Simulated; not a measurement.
```xyz
9
charge 0, multiplicity 1
B     1.5240    1.3204   -0.8235
O     1.3945    0.3411    0.0834
B     0.3830   -0.4427    0.5684
Al   -1.6528   -0.7981    0.4087
H     0.5562    1.6959   -1.4301
H     2.6150    1.7851   -0.9926
H     0.2886   -1.6326    0.2478
H    -2.2441   -1.9648    1.3473
H    -0.0607   -0.2759    1.7096
```

Work out the structure from the coordinates.

It has 9 atoms: 1 aluminium, 2 boron, 5 hydrogen and 1 oxygen (AlB₂H₅O). Coordination, clear cases only: 1 B trigonal planar; 1 O bent; 1 Al bent.

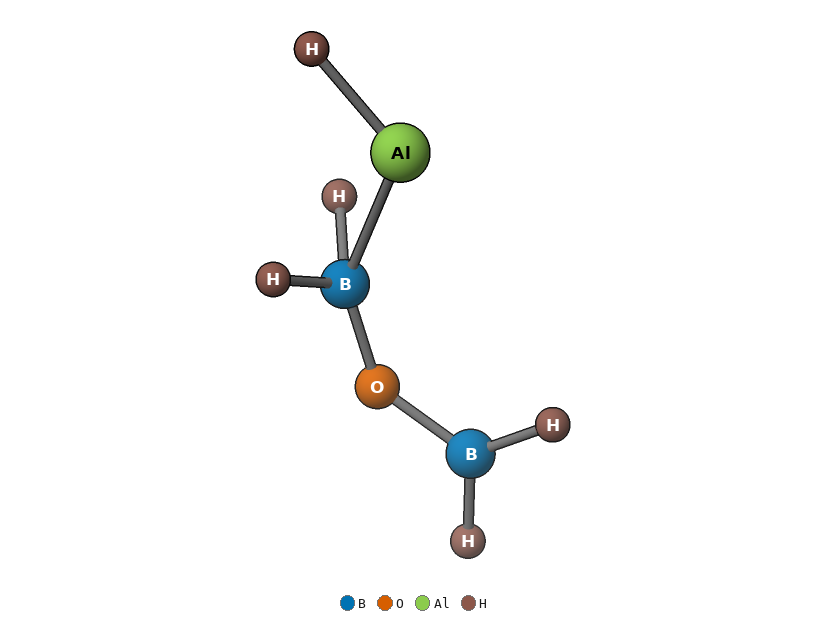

Simulated data, not a measurement (program: the program).

Run time: the CCSD(T)/def2-TZVPP run behind this (9 atoms in its input) took 60 s of wall time on 2 threads of Intel Xeon Platinum 8259CL. The host was shared with other jobs. The program was a development build.
